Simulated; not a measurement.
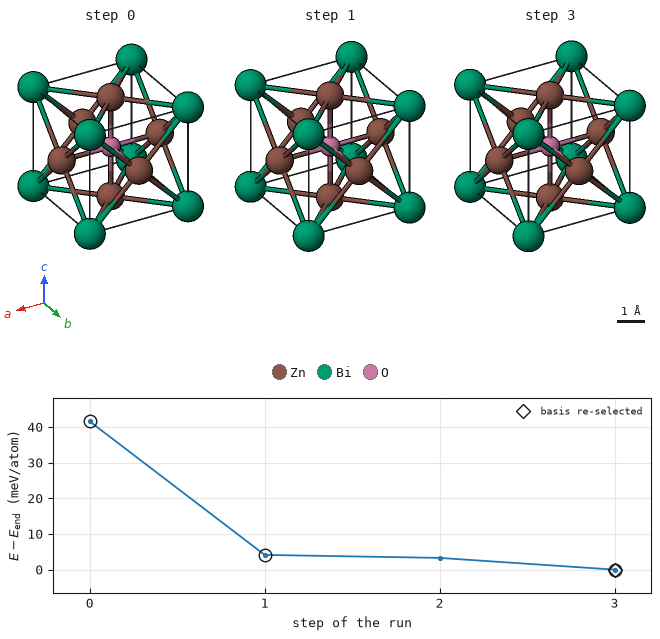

Frames of a relaxation of a crystal of Zn$_{3}$BiO (a generated structure, set up in Pm-3m) (coarse preliminary run), marked on the history of the run. Style: ball-and-stick. Shown: the cell of the calculation, from a free direction.

Theory: DFT PBE, scalar-relativistic, plane waves, PAW. Settings: plane-wave cutoff 420 eV; k-point mesh 4 × 4 × 4; occupations gaussian; smearing width 0.1 eV; no spin polarisation; cell and atoms relaxed; force threshold 0.04 eV/Å; at most 70 steps.

Describe the path.

Answer. The atoms keep their places relative to the cell (all moves are under 0.005 Å). Cell: a = b = c 4.285 → 4.425 Å (+3.3 %). Volume +10.2 %. Among the contacts that change: Bi–Zn 3.030 → 3.129 Å, O–Zn 2.142 → 2.213 Å. The space group stays Pm-3m (No. 221). After 2 accepted moves (3 points after the start) the energy has fallen by 41.6 meV per atom. All forces vanish by symmetry, so only the cell relaxes. The pressure goes from 8.74 to 0.37 GPa. At 1 point the geometry stayed and the basis and grid were re-selected for the new cell (energy shift of 3.3 meV per atom at most each time). The run took 37 s on 1 thread of Intel(R) Xeon(R) Processor @ 2.50GHz (Skylake/Cascade Lake), on a shared host, peak memory 0.39 GiB. Energy changes below include the shifts from bases selected anew. From step 0 to 1: volume +8.5 %, energy −37.4 meV per atom. From step 1 to 3: volume +1.5 %, energy −4.1 meV per atom.

| step | E − E(0), meV/atom | pressure, GPa | volume, Å³/atom | note |
| --- | --- | --- | --- | --- |
| 0 | 0.00 | 8.74 | 15.730 |  |
| 1 | -37.43 | 1.33 | 17.066 |  |
| 2 | -38.27 | 0.19 | 17.329 |  |
| 3 | -41.56 | 0.37 | 17.329 | same geometry, new basis |
